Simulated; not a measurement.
## LaTl: single-point calculation

System: LaTl (Pm-3m, 2 atoms in the cell).
Method: DFT r2SCAN, scalar-relativistic, plane waves, PAW, no spin polarisation.

The structure was built on a prototype by a generator; it need not be a known phase. It belongs to a series of runs on one base structure; here: bulk in the cell of the (1 1 0) plane.

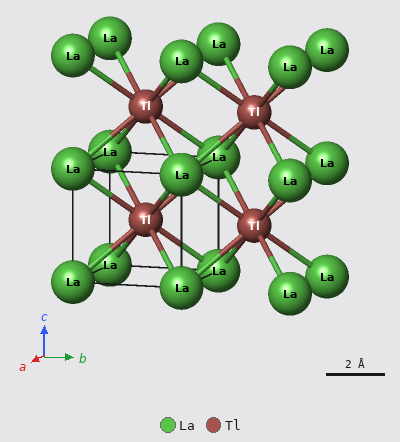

Fig. 1: The structure (ball-and-stick view of the cell of the calculation, set on other vectors, repeated 1 × 2 × 2, seen slightly off an axis). An atom can appear more than once, as a periodic image. Near neighbours in the periodic cell (some may lie outside the picture): La has 8 Tl at 3.44 Å; Tl has 8 La at 3.44 Å.

**Input**
```yaml
crystal:
  lattice:
    - [3.9775134849, 0.0, 0.0]
    - [0.0, 5.6250535149, 0.0]
    - [0.0, 2.8125267574, 2.8125267574]
  atoms:
    - { symbol: La, position: [0.0, 0.0, 0.0] }
    - { symbol: Tl, position: [0.5, 0.5, 0.0] }
basis:
  ecutwfc: 500
kpoints:
  mp_grid: { grid: [9, 6, 12] }
hamiltonian:
  xc: r2scan
scf:
  occupations: { method: gaussian, width: 0.1 }
output:
  forces: true
  stress: true
  eigenvalues: true
  write_density: true
  write_potential: true
  elf: true
  volumetric_format: npy
```

Machine: 4 threads of Arm Neoverse V2, 24 GiB of memory available, shared host.

Launch command:
```bash
dft run input.yaml --threads 4 --pin off --max-ram 10240MiB --backend cpu --events-out ev --progress --plain --runs-dir out
```

**What the program printed**
```
Warning: crystal.symmetry: narrowed to the stabiliser of the k-point mesh — unitary ops 48 → 16; excluded 32 operations that carry a point of the 9×6×12 mesh (shift [0, 0, 0]) off the mesh (the run samples exactly the mesh kpoints.mp_grid names, as under crystal.symmetry.detect: false, and its converged state has the mesh's symmetry, not the crystal's; ε∞, the Born charges and the force constants of a linear response (`dielectric:` by the response, `phonons.method: dfpt`) are averaged over those of the crystal's operations that the state keeps within a tolerance, where `mesh_tensors`, `unaveraged_element` or `gamma_mean_max_change_ev_ang2` stands beside them; a row that `dielectric.field_direction` solves alone is averaged likewise, with nothing beside; a Γ-centred mesh of equal divisions is mapped onto itself by every operation and keeps the whole group, as does a half-shifted one under kpoints.further_shifts: images)
Engine: dft, aarch64-unknown-linux-gnu
Pseudopotentials: kind: paw
Pseudopotential: La, paw, valence charge 11, recommended cutoff 500 eV (meta_gga), La.paw
Pseudopotential: Tl, paw, valence charge 13, recommended cutoff 500 eV (meta_gga), Tl.paw
Functional definition: r2SCAN
  parameter k0 = 0.174
  parameter k1 = 0.065
  parameter a1 = 4.9479
  exchange = r2scan_x(k0 = k0, k1 = k1, a1 = a1)
  correlation = r2scan_c
Crystal: 2 atoms, lattice volume = 62.927 Å³
Basis set: ecut = 500 eV, 1575 PW (Γ), exchange–correlation on 120×180×120 points (64 copies of the dense FFT grid, shifted against one another)
Bands: 16, of which v1, the nominal top of the filled ones, is band 12 counted from 1 (11 counted from 0)
Symmetry: 16 space group operations
k-points: 80 of 648
Non-local potential: La, projectors of the file, l = 0: 3, l = 1: 2, l = 2: 2, l = 3: 3
Non-local potential: Tl, projectors of the file, l = 0: 2, l = 1: 2, l = 2: 2, l = 3: 1
PAW form: soft (Blöchl's): semilocal exchange-correlation on the pseudo side does not see the compensation charge
PAW frozen core: La, regenerated for the run's functional (the file was generated under x = pbe(κ = 0.804, μ = 0.2195149727645171), c = pbe(β = 0.06672455060314922))
PAW frozen core: Tl, regenerated for the run's functional (the file was generated under x = pbe(κ = 0.804, μ = 0.2195149727645171), c = pbe(β = 0.06672455060314922))
PAW one-centre angular grid: La, 974 points (default); XC on 160 Gauss nodes
PAW one-centre angular grid: Tl, 590 points (default); XC on 160 Gauss nodes
Initial density: superposition of atomic densities (neutral atoms: chi_scale 0, normalization atom), corrected by the library's trained network
Initial wavefunctions: pseudopotential atomic-orbital guess
Functional: x = r2scan, c = r2scan; τ floored in thin density (d = 2e-4 eV/Å³)
SCF iter   1: F=—  HF=-17724.290809 eV  |F-HF|=—  |Δ(HF+E_count)|=         —  Δρ=8.87e-3  dr2=7.78e-2  dr2_τ=1.63e-2  ethr=1.77e-3  ⟨swp⟩=4.0  Hψ=5685  notcnv=0
preconditioner: auto → Kerker (q_TF=auto, 2.323 Å⁻¹)  [metal: Δε(μ)=0.041 eV  Ē_g=12.640 eV  σ=0.100 eV  W_gap=0.22  n_scr=18 (ndim 8)  ℏωp=22.0 eV  f_vac=0.000  D(μ)=1.65/eV (n_scr^D=6)]
SCF iter   2: F=—  HF=-17724.341217 eV  |F-HF|=—  |Δ(HF+E_count)|=   5.04e-2  Δρ=4.36e-3  dr2=2.66e-2  dr2_τ=7.65e-4  ethr=3.24e-4  ⟨swp⟩=3.2  Hψ=3225  notcnv=0
SCF iter   3: F=—  HF=-17724.337014 eV  |F-HF|=—  |Δ(HF+E_count)|=   4.20e-3  Δρ=1.05e-3  dr2=1.59e-3  dr2_τ=6.41e-5  ethr=1.11e-4  ⟨swp⟩=3.3  Hψ=2504  notcnv=0
SCF iter   4: F=—  HF=-17724.337217 eV  |F-HF|=—  |Δ(HF+E_count)|=   2.04e-4  Δρ=4.06e-4  dr2=2.26e-4  dr2_τ=1.69e-6  ethr=6.62e-6  ⟨swp⟩=2.8  Hψ=2496  notcnv=0
SCF iter   5: F=—  HF=-17724.337244 eV  |F-HF|=—  |Δ(HF+E_count)|=   2.65e-5  Δρ=1.24e-4  dr2=1.74e-5  dr2_τ=1.18e-7  ethr=9.41e-7  ⟨swp⟩=2.0  Hψ=1511  notcnv=0
SCF iter   6: F=—  HF=-17724.337253 eV  |F-HF|=—  |Δ(HF+E_count)|=   8.68e-6  Δρ=1.73e-5  dr2=1.37e-7  dr2_τ=2.94e-9  ethr=7.25e-8  ⟨swp⟩=2.5  Hψ=2164  notcnv=0
SCF iter   7: F=-17724.337253 eV  HF=-17724.337253 eV  |F-HF|=3.68e-8  |Δ(HF+E_count)|=   2.08e-7  Δρ=7.00e-6  dr2=3.86e-8  dr2_τ=4.38e-10  ethr=4.17e-10  ⟨swp⟩=10.4  Hψ=9777  notcnv=0
SCF 1 converged in 7 iterations: F = -17724.337253 eV  dr2 = 3.86e-8
  greatest PAW one-centre occupation: 0.966 electrons in one spin orbital (limit 2), on the La atom at site 0 (counted from 0), in its partial waves of l = 0
```

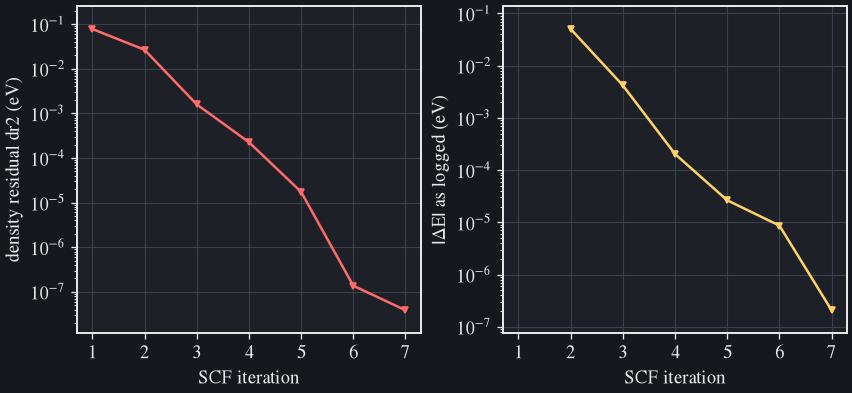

Fig. 2: Convergence of the self-consistent field: density residual dr2 and size of the energy change against the SCF iteration. The residual falls at every step.

```
SCF converged after 7 iterations
Free energy (F): -17724.337253 eV
Harris-Foulkes:  -17724.337253 eV  (|F-HF|=3.68e-8)
Internal energy: -17724.328504 eV  (E = F + TS)
E sigma→0 (E₀):  -17724.332878 eV
Entropy (-TS):   -0.008749 eV (-4.374 meV/atom)
Fermi energy:    11.464741 eV
--- Per-component energies (eV) ---
  E_band       = -35.700892
  E_kinetic    = 527.314032
  E_local      = -1222.780683  (includes V_loc(G=0)·N_el)
  E_nonlocal   = 410.102000
  E_hartree    = 445.556662
  E_xc         = -349.841058
  E_vxc        = -316.392509  (∫ρ·V_xc dr)
  E_paw        = -15631.221690  (= ΣΔE_a)
  E_vpaw       = -345.431923  (= ΣTr[D̂ρ^β])
  E_aug_tail   = 0.000016  (compensation charges beyond the density's cutoff)
  E_vtau       = 20.376232  (kinetic-family band-sum trace: ∫τ·v_τ [+ j·A + Jᵃ·Aᵃ] dr)
  E_ewald      = -1904.566058
  E_core_change = 1.108273  (= ΣΔE_core)
  E_smearing   = -0.008749  (= −TS)
  E_closure    = 0.000000  (closes the sum)
  Σ components = -17724.337253   (vs F -17724.337253, Δ=0.00e0)
--- Forces (eV/Å), atoms counted from 1 ---
  atom   1  La     0.00000000     0.00000000     0.00000000
  atom   2  Tl    -0.00000000     0.00000000    -0.00000000
  max |Σ_I F_I| component: 6.41e-30 eV/Å
--- Stress (GPa, compression-positive) ---
       -0.036628      -0.000000      -0.000000
        0.000000       0.024473       0.000000
       -0.000000       0.000000       0.024473
  P = ⅓ Tr σ = 0.0041 GPa (0.041 kbar)
--- Band table (eV; the first three rows and the last of 80) ---
  k-point 0: bands = ["-22.8754", "-5.9508", "-5.9483", "-5.9483", "-0.4985", "-0.4985", "-0.3513", "-0.3510", "-0.3510", "3.0859", "11.2166", "11.2167", "12.9521", "12.9533", "12.9533", "13.2717"]
  k-point 1: bands = ["-22.8705", "-5.9923", "-5.9781", "-5.9470", "-0.4884", "-0.4749", "-0.3560", "-0.3514", "-0.3446", "3.2645", "11.2166", "11.2204", "12.6431", "12.8929", "12.9642", "13.2601"]
  k-point 2: bands = ["-22.8574", "-6.0986", "-6.0577", "-5.9349", "-0.4635", "-0.4118", "-0.3696", "-0.3598", "-0.3351", "3.7392", "10.9006", "11.1996", "12.0987", "12.7344", "12.9827", "13.2384"]
  k-point 79: bands = ["-22.8063", "-6.3658", "-6.3515", "-5.8543", "-0.4849", "-0.4234", "-0.4231", "-0.4007", "-0.1754", "4.8510", "10.6263", "10.8337", "11.9150", "13.0161", "13.2181", "13.2315"]
```

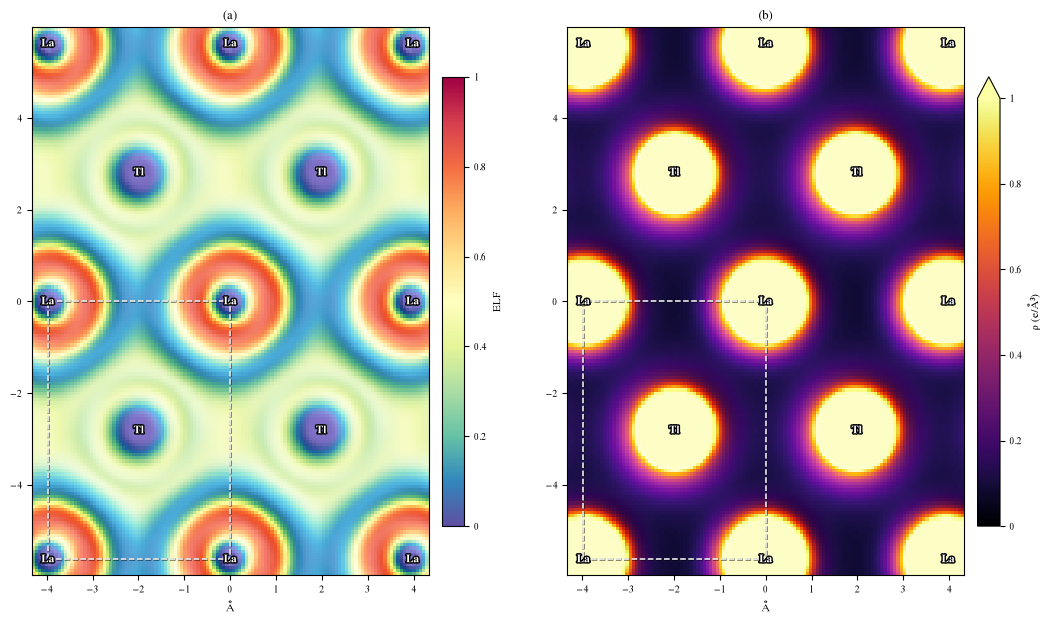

Fig. 3: (a) ELF; (b) valence pseudo-density on the (011̄) plane of the conventional cell. The section cuts through La and Tl sites. La–Tl (3.44 Å): the density is about 0.12 e/Å³ at the midpoint; the ELF is about 0.15 at the midpoint (no shared electron pair). Away from the nuclei the density in this plane falls to 0.06 e/Å³ at its lowest. The strong features right at La lie inside the PAW spheres (semicore, d or f shells) and say nothing about bonding. Core electrons are frozen (PAW), so the fields are smoothed inside the atomic spheres.

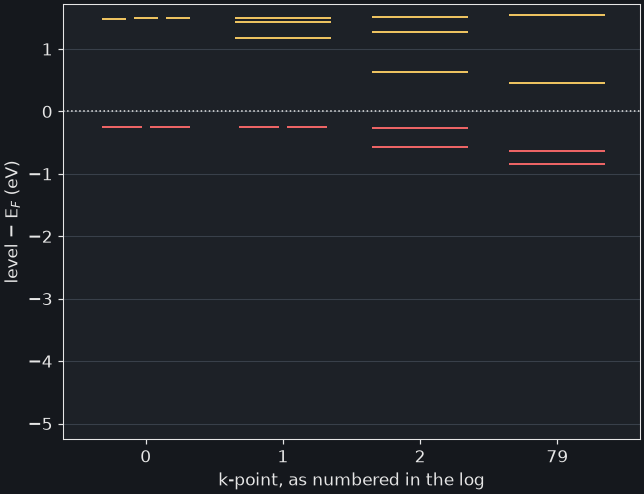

Fig. 4: Kohn–Sham levels near the Fermi level (dotted) at the few k-points that the log prints; levels within 0.02 eV of each other stand side by side. The system is metallic on the full mesh.

**Key numbers**

```json
{"quantity": "outcome", "value": "converged"}
{"quantity": "space group (tolerance 0.01 Å)", "value": "Pm-3m (221)"}
{"quantity": "electrons treated", "value": "24"}
{"quantity": "free energy", "value": "−17724.3373 eV"}
{"quantity": "Fermi energy", "value": "11.465 eV"}
{"quantity": "gap on the k-point mesh", "value": "none (metallic)"}
{"quantity": "pressure", "value": "0.00 GPa"}
{"quantity": "largest force (length of the vector)", "value": "under 0.001 eV/Å"}
{"quantity": "wall time", "value": "4.2 s (CPU time 14 s)"}
{"quantity": "peak memory", "value": "0.6 GiB"}
```

**Notes**

Warnings of the run: the k-point mesh lowers the symmetry that the run can use. Spin–orbit coupling is left out, which matters for Tl.
